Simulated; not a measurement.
C₂H₉NSi₂

The calculation's input:

```
crystal:
  periodic: [false, false, false]
  atoms:
    - { symbol: C, position_ang: [-1.2121, 1.1728, 0.3187] }
    - { symbol: Si, position_ang: [-0.3393, -0.3166, 0.7868] }
    - { symbol: "N", position_ang: [1.0476, 0.0561, 1.6529] }
    - { symbol: C, position_ang: [0.0338, -1.564, -0.3913] }
    - { symbol: Si, position_ang: [0.7164, -0.8142, -1.7981] }
    - { symbol: H, position_ang: [-0.6281, 1.9352, -0.2471] }
    - { symbol: H, position_ang: [-1.6066, 1.7423, 1.1976] }
    - { symbol: H, position_ang: [-2.0858, 0.9946, -0.3276] }
    - { symbol: H, position_ang: [1.7925, 0.452, 1.0826] }
    - { symbol: H, position_ang: [0.8996, 0.7817, 2.3791] }
    - { symbol: H, position_ang: [-0.9635, -2.1098, -0.6435] }
    - { symbol: H, position_ang: [0.5858, -2.3825, 0.0343] }
    - { symbol: H, position_ang: [1.9613, -0.1061, -1.5233] }
    - { symbol: H, position_ang: [-0.2144, 0.1293, -2.4924] }
basis:
  gaussian: { orbitals: "6-31G*" }
hamiltonian:
  xc: cam_b3lyp
  dispersion: d4
relax:
  f_tol: 0.02
  max_steps: 50
output:
  orbitals: {}
```

Launched as:

```sh
dft run input.yaml --threads 2 --pin off --max-ram 3072MiB --backend cpu --events-out ev --progress --plain --runs-dir out
```

The fields are those of the relaxed geometry.

Theory: RKS CAM-B3LYP-D4/6-31G*.

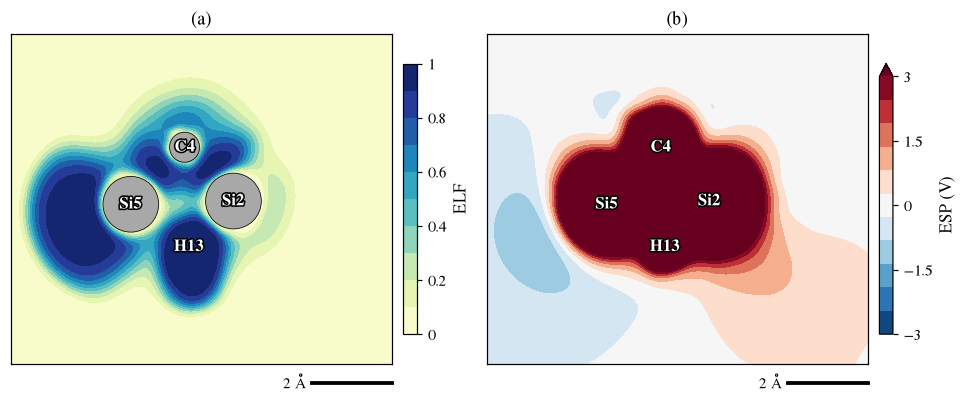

Figure 1. (a) electron localisation function; (b) electrostatic potential on the plane of atoms C4, Si2 and H13. Grey discs cover the atomic cores in the ELF map.

Q: What does the map show?

A: The plane passes through Si, C and H nuclei. C–Si (1.83 Å): the ELF peaks at about 0.95 between the atoms; a shared electron pair. C–Si (1.97 Å): the ELF peaks at about 0.95 between the atoms; localised, covalent bonding. The ELF also peaks beside Si5, away from the bonds: lone-pair regions. In this plane, outside the dense part of the molecule, the potential is most negative (−1.2 V) near Si5.

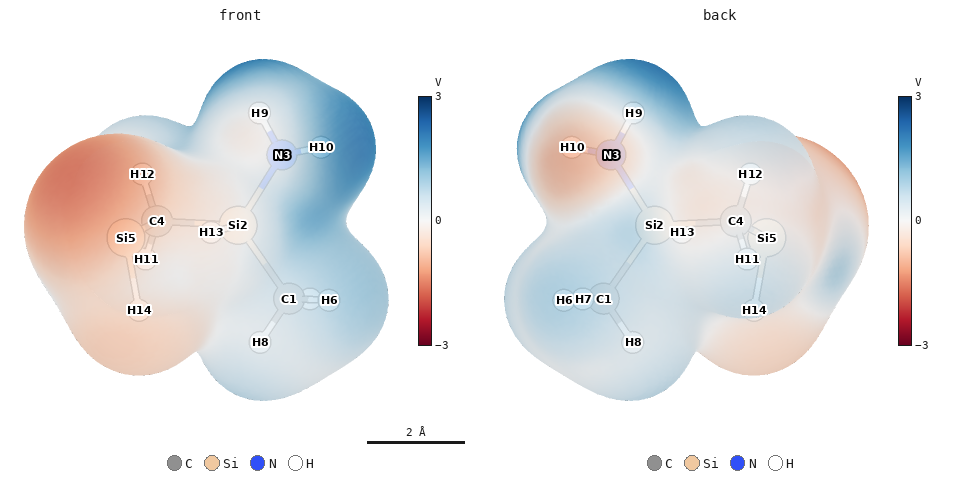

Figure 2. The electrostatic potential painted on the density surface at 0.002 e/bohr³, seen from the front and from behind; red is negative and blue positive.

Q: Where is the surface potential most negative and most positive?

A: The most negative region (about −1.6 V) lies over Si5, the most positive (about +2.0 V) over H9 and H10.

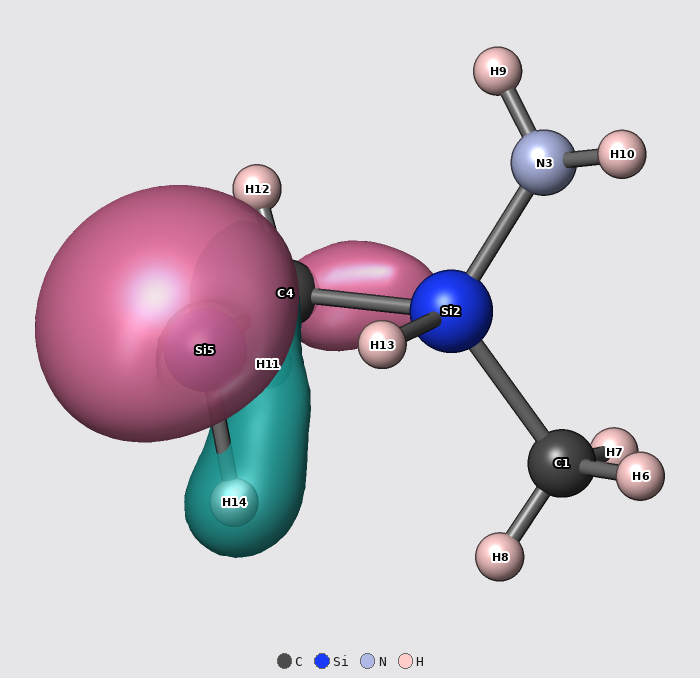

Figure 3. The HOMO at ±0.15 Å⁻³ᐟ² (teal and pink are the two phases), seen across its widest extent.

Q: Describe this orbital and give its energy.

A: Its weight (Hirshfeld) is mainly on Si5 (about 70 %), C4 (about 10 %), H14 (about 5 %) and Si2 (about 5 %). Its energy is −6.82 eV.

Cost: the CAM-B3LYP-D4/6-31G* relaxation behind this (14 atoms in its input) took 81 s of wall time on 2 threads of Arm Neoverse V2, with a peak memory of 0.28 GiB. The host was shared with other jobs. The program was a development build.
